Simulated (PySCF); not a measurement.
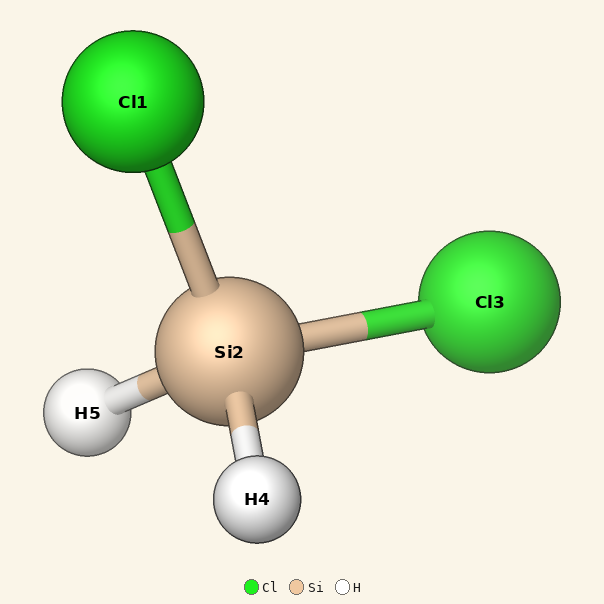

Computed geometry: GFN2-xTB optimisation. No frequency run is at hand to confirm it as a minimum. Method: B3LYP/pcJ-1 indirect spin-spin coupling, non-relativistic, gas phase (PySCF 2.14.0). Isotopes: 1H, 29Si.

Give the spin–spin coupling constants of these pairs, with the number of bonds between them: Si2/H5, Si2/H4, H4/H5.

```csv
pair,bonds apart,J (Hz)
"Si2, H5",1,−289.6
"Si2, H4",1,−289.7
"H4, H5",2,27.1
```

The geometry is semi-empirical. Around Si such bond lengths and angles can be off by a tenth of an ångström or more and by several degrees, and values that hang on the shape move with them.

Time and hardware: the B3LYP/pcJ-1 indirect spin-spin coupling run behind this (5 atoms in its input) took 3.3 s of wall time on one thread (processor not recorded).
